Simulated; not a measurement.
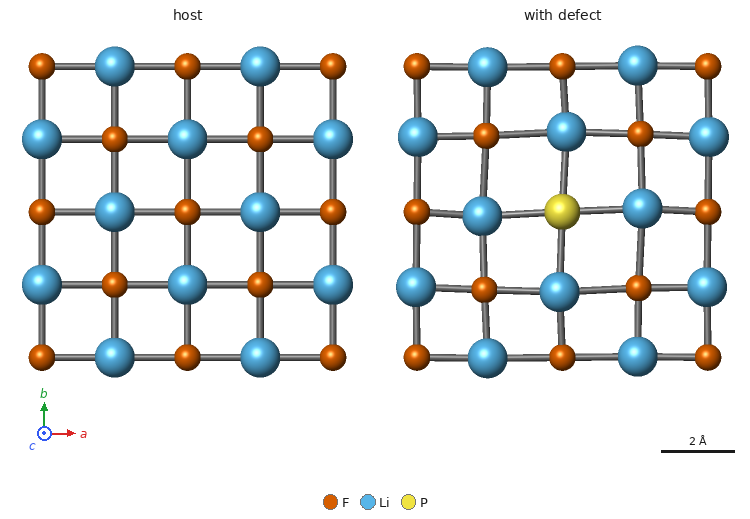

Left: perfect LiF. Right: the same region with one point defect, after relaxing the atoms in a supercell of 64 sites. A ball-and-stick model of the atoms within 6.0 Å of one point, in a slice 3.4 Å thick across the line of sight, seen along the c axis.

All numbers below come from DFT, PBEsol, PAW, plane waves. Settings: plane-wave cutoff 420 eV; k-point mesh 1 × 1 × 1; mesh shifted by (0.25, 0.25, 0.25); collinear spin. Fermi-Dirac smearing of 0.01 eV. A uniform background neutralises the charged cell. The axes drawn are those of the host's conventional cell.

Which defect is it?

Answer. A fluorine atom is replaced by phosphorus.

The charge state of the cell is −1.

How does the lattice respond?

Answer. In the host the F atom has 6 Li at 2.00 Å; the P atom ends with 6 Li at 2.21 Å. Of the host's atoms, a lithium atom moves furthest from its site, by 0.26 Å. The cell's net moment is 1.00 μB.

Limits of the set-up: the periodic images lie only 8.0 Å apart, so the values are limited by the cell's size; the cell is charged, on a uniform background, and energies carry no finite-size correction.

Run time: the PBEsol relaxation behind this (64 atoms in its input) took 9.9 s on one NVIDIA GB300 GPU, with 8 threads of Arm Neoverse V2. Command: `dft run in.yaml --threads 8 --pin off --max-ram 118750MiB --runs-dir r --events-out ev --progress --plain --backend cuda --devices 0,`. The machine was shared, and the program was a development build.
